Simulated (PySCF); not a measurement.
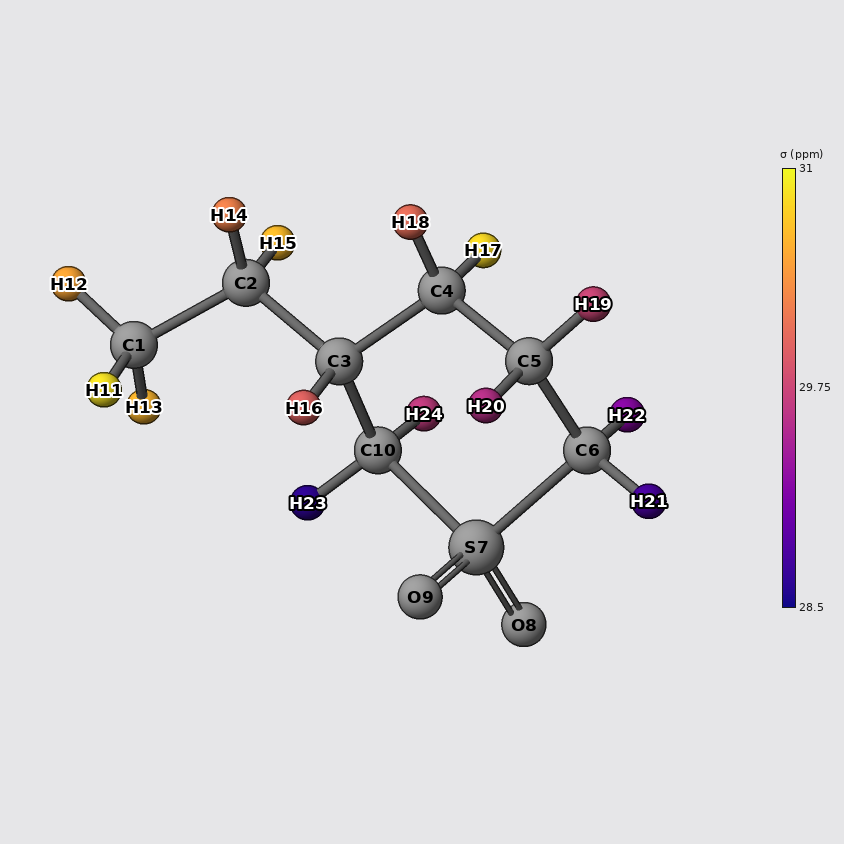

Atoms are coloured by their isotropic NMR shieldings (H only, the others grey). Computed geometry: GFN2-xTB optimisation. No frequency run is at hand to confirm it as a minimum. Level of theory: GIAO PBE0/pcSseg-1 NMR shielding, non-relativistic, gas phase (PySCF 2.14.0).

Give the isotropic NMR shieldings of the H atoms atom by atom.

| atom | σ (ppm) |
| --- | --- |
| H11 | 30.88 |
| H12 | 30.50 |
| H13 | 30.60 |
| H14 | 30.24 |
| H15 | 30.64 |
| H16 | 30.00 |
| H17 | 30.82 |
| H18 | 30.08 |
| H19 | 29.76 |
| H20 | 29.57 |
| H21 | 28.80 |
| H22 | 29.21 |
| H23 | 28.65 |
| H24 | 29.67 |

The PBE0/pcSseg-1 NMR shielding run behind this (24 atoms in its input) took 65 s of wall time on one thread of Arm Neoverse V1, with a peak memory of 1.2 GiB. The host was shared with other jobs, which can slow a run.
